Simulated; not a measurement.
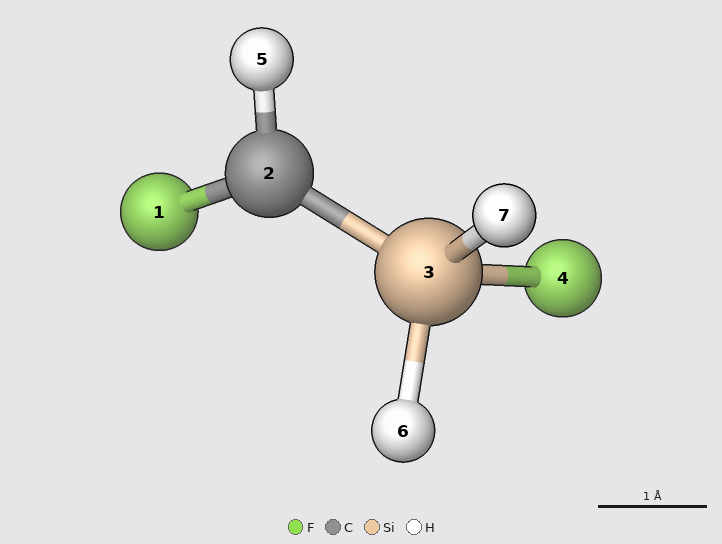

Orthographic view with a scale bar. State: charge −1, singlet. The geometry was computed by an optimisation with PBE0-D4/def2-TZVPD. No frequency run is at hand to confirm it as a minimum.

Give an XYZ file in the frame of the picture: x to the right, y up, z towards the viewer, origin at the mean of the atomic positions.

```xyz
7
CH3F2Si
F   -1.97   0.21  -0.93
C   -0.94   0.57  -0.02
Si   0.55  -0.35   0.13
F    1.80  -0.41  -0.97
H   -1.01   1.63   0.21
H    0.31  -1.83   0.24
H    1.25   0.18   1.34
```

The PBE0-D4/def2-TZVPD run behind this (7 atoms in its input) took 26 s (wall time) on 2 threads of Arm Neoverse V2. The host was shared, so the time is rough. The program was a development build.
